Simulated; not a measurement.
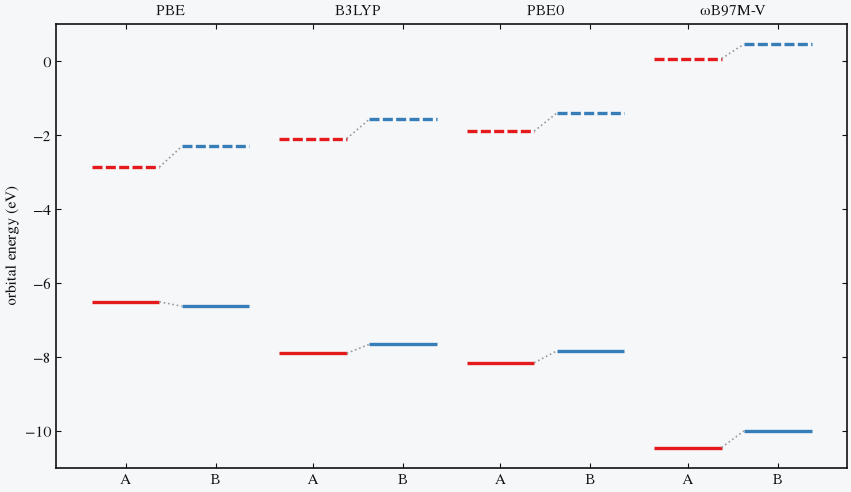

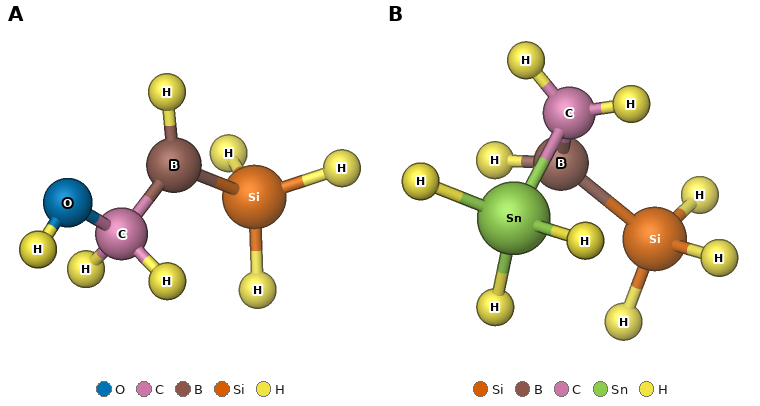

One change: A, CH₇BOSi (SMILES OCB[SiH3]), becomes B, CH₉BSiSn (SMILES [SiH3]B[CH2][SnH3]). OH on C is replaced by SnH₃. HOMO (solid) and LUMO (dashed) computed in def2-TZVPP at PBE0-D4/def2-TZVP geometries, both minima by their frequencies, gas phase. Empty levels above zero depend strongly on the basis.

**What does the change do to HOMO and LUMO?**

PBE: the HOMO falls by 0.12 eV, the LUMO rises by 0.56 eV, and the separation goes from 3.64 to 4.33 eV. B3LYP: the HOMO rises by 0.24 eV, the LUMO rises by 0.52 eV, and the separation goes from 5.81 to 6.09 eV. PBE0: the HOMO rises by 0.32 eV, the LUMO rises by 0.49 eV, and the separation goes from 6.27 to 6.43 eV. ωB97M-V: the HOMO rises by 0.45 eV, the LUMO rises by 0.39 eV, and the separation goes from 10.53 to 10.47 eV.

**Do the functionals agree on the effect?**

Not on every direction; the HOMO shift lies between −0.12 and 0.45 eV and the LUMO shift between 0.39 and 0.56 eV, while the separations themselves differ by up to 6.9 eV between functionals.

Known limits of this run: core potentials past krypton; spin-orbit coupling is left out, and with Sn it can shift these values; one conformer of each flexible molecule.
